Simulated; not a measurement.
**C₂H₆O₂W: density, localisation and related maps**

```xyz
11

W     0.6459    0.0019    0.4482
O     0.6550   -0.0032    2.1507
O     2.2438    0.0129   -0.1392
C    -0.3170    1.7573   -0.2092
H     0.1795    2.6690    0.1604
H    -1.3597    1.7645    0.1550
H    -0.3161    1.7911   -1.3130
C    -0.2996   -1.7594   -0.2186
H    -0.3254   -1.7688   -1.3229
H    -1.3323   -1.7975    0.1707
H     0.2259   -2.6678    0.1179
```

Geometry: PBE0-D4/def2-SVP; core potentials replace the inner electrons of W.

All numbers below come from an electronic-structure code, RKS PBE0-D4/def2-TZVP.

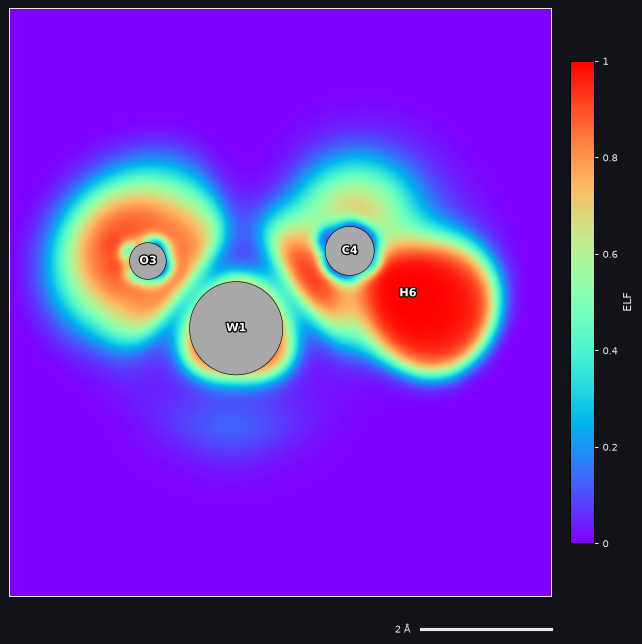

Figure 1. ELF on the plane of atoms W1, C4 and H6. Grey discs cover the atomic cores.

Describe what can be read from this map.

Answer. Atoms in the plane: W, O, C and H. W–O (1.70 Å): the ELF peaks at about 0.80 in the valence shell of O, 0.5 Å from its nucleus, and drops to about 0.40 between the two atoms. C–W (2.11 Å): the ELF peaks at about 0.90 in the valence shell of C, 0.7 Å from its nucleus, and is about 0.55 at the midpoint. C–H (1.10 Å): the ELF climbs to about 1 towards the hydrogen, as it does in any bond to H; a covalent bond by its length.

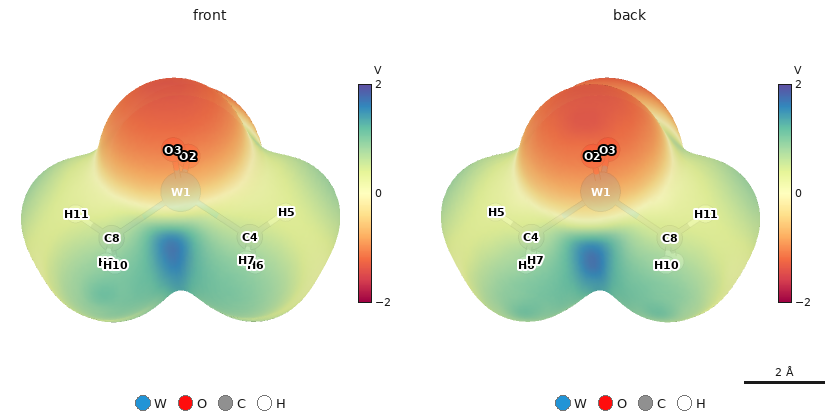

Figure 2. The electrostatic potential painted on the density surface at 0.001 e/bohr³, seen from the front and from behind; red is negative and blue positive.

Describe the electrostatic potential map.

Answer. The most negative region (about −1.4 V) lies over O2 and O3, the most positive (about +1.7 V) over W1.

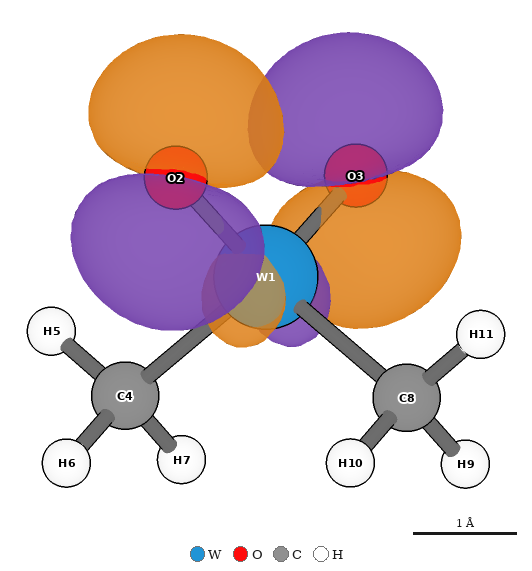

Figure 3. The HOMO−1 at ±0.1 Å⁻³ᐟ² (orange and purple are the two phases), seen at an oblique angle.

Where does this orbital lie, and at what energy?

Answer. By Hirshfeld shares it lies mainly on O2 (about 45 %) and O3 (about 45 %); largely a combination of lone pairs on O2 and O3. Its energy is −8.80 eV.

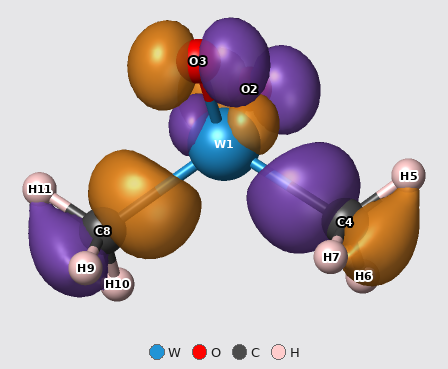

Figure 4. The HOMO at ±0.15 Å⁻³ᐟ² (orange and purple are the two phases), seen at a tilt.

Where does this orbital lie, and at what energy?

Answer. Its weight (Hirshfeld) is mainly on W1 (about 20 %), C4 (about 20 %), C8 (about 20 %), O2 (about 15 %) and O3 (about 15 %). Its energy is −8.69 eV.

Timing: the PBE0-D4/def2-TZVP single point behind this (11 atoms in its input) needed 1.4 s of wall time on 4 threads of Intel Xeon 6975P-C. Command: `dft run in.yaml --threads 4 --pin off --events-out ev --progress --plain --max-ram 3916MiB`. The host was shared, and the program was a development build.
